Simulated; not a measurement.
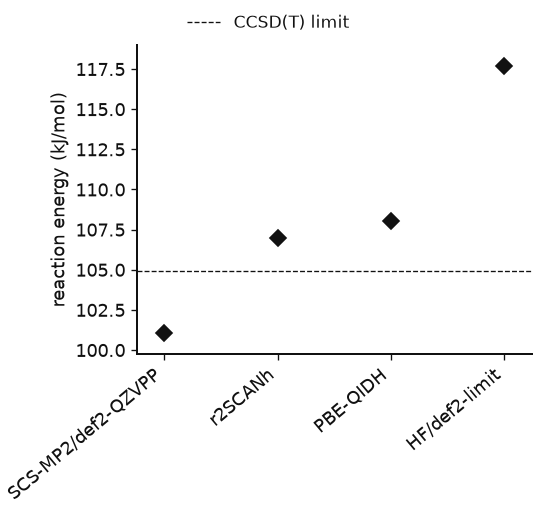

Electronic reaction energy of CH₄CdS₂ (C[S][Cd][SH]) + NH₃ (N) → CH₅CdNS (C[S][Cd][NH2]) + H₂S (S) (SMILES in brackets) at several levels (functionals in def2-TZVPP unless a basis is named), isolated molecules at PBE0-D4 triple-zeta geometries, minima by their frequencies, no zero-point or thermal terms. The line is frozen-core CCSD(T) at the basis limit (MP2 extrapolated from triple and quadruple zeta, plus CCSD(T) less MP2 in a smaller set). PBE-QIDH holds a correlation term that converges slowly with the basis, so part of the distance to the limit is basis error. No dispersion term is added to PBE-QIDH. The distance of SCS-MP2/def2-QZVPP to the limit includes basis error. Core potentials past Kr. The limit lies 6.7 kJ/mol from CCSD(T)/def2-TZVPP, so the line itself is uncertain by a part of that.

### What range do the values span, the line included?

From 101.1 kJ/mol (SCS-MP2/def2-QZVPP) to 117.7 kJ/mol (HF/def2-limit).

### Give the values.

```
             level  kJ/mol  less CCSD(T) limit
SCS-MP2/def2-QZVPP   101.1                −3.9
           r2SCANh   107.0                 2.1
          PBE-QIDH   108.0                 3.1
     HF/def2-limit   117.7                12.7
     CCSD(T) limit   104.9                 0.0
```

Known limits of this run: outer-core shells are correlated without core-valence functions, which makes the correlated values less sure; one conformer of each flexible molecule.
